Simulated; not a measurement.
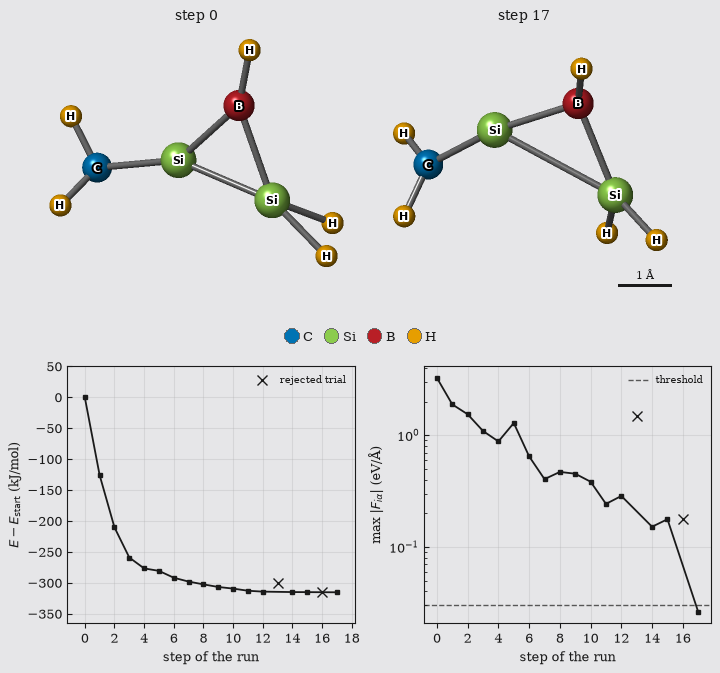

First and last geometry of a relaxation of CH$_{5}$BSi$_{2}$, with the history of the run. A ball-and-stick model, seen from a free direction.



Computed with RKS PBE-D4/def2-SVP.

The input:
```yaml
crystal:
  periodic: [false, false, false]
  atoms:
    - {symbol: C, position_ang: [-0.242010, 1.377825, -1.235306]}
    - {symbol: Si, position_ang: [-0.002575, 0.005973, 0.013185]}
    - {symbol: Si, position_ang: [0.668447, -1.908597, 0.616970]}
    - {symbol: B, position_ang: [-0.231198, -0.685394, 1.785256]}
    - {symbol: H, position_ang: [2.031087, -2.306796, 0.649342]}
    - {symbol: H, position_ang: [-0.664414, 2.261532, -0.754298]}
    - {symbol: H, position_ang: [-0.919163, 1.042453, -2.024166]}
    - {symbol: H, position_ang: [1.324046, -3.235265, 0.408527]}
    - {symbol: H, position_ang: [-0.647722, -0.496387, 2.882830]}
basis:
  gaussian: {orbitals: def2-SVP}
hamiltonian: {xc: pbe, dispersion: d4}
relax: {f_tol: 0.03, max_steps: 250}
```

Run as
```bash
dft run in.yaml --threads 2 --pin off --events-out ev --progress --plain --max-ram 4352MiB
```

> What do the curves and the structures tell?

It converged. H5 moves most after the best rigid fit: 1.24 Å. By element the largest moves are H 1.24 Å, Si 0.63 Å, C 0.27 Å, B 0.24 Å. Among the contacts that change: Si2–Si3 2.117 → 2.648 Å, C1–Si2 1.870 → 1.720 Å, Si3–H5 1.420 → 1.502 Å, Si2–B4 1.916 → 1.881 Å. Among the angles between lasting bonds that change: H5–Si3–H8 48.2° → 110.3°, Si2–Si3–H5 124.4° → 87.1°, C1–Si2–Si3 153.4° → 124.8°. Over 15 accepted moves (17 points after the start) the energy falls by 315.0 kJ/mol. The largest force component goes from 3.3 to 0.026 eV/Å. The line search rejected the trial steps at points 13, 16 of the run, counted from 0.

Cost: the run behind this (9 atoms in its input) took 31 s of wall time on 2 threads of Arm Neoverse V1. The host was shared with other jobs. The program was a development build.
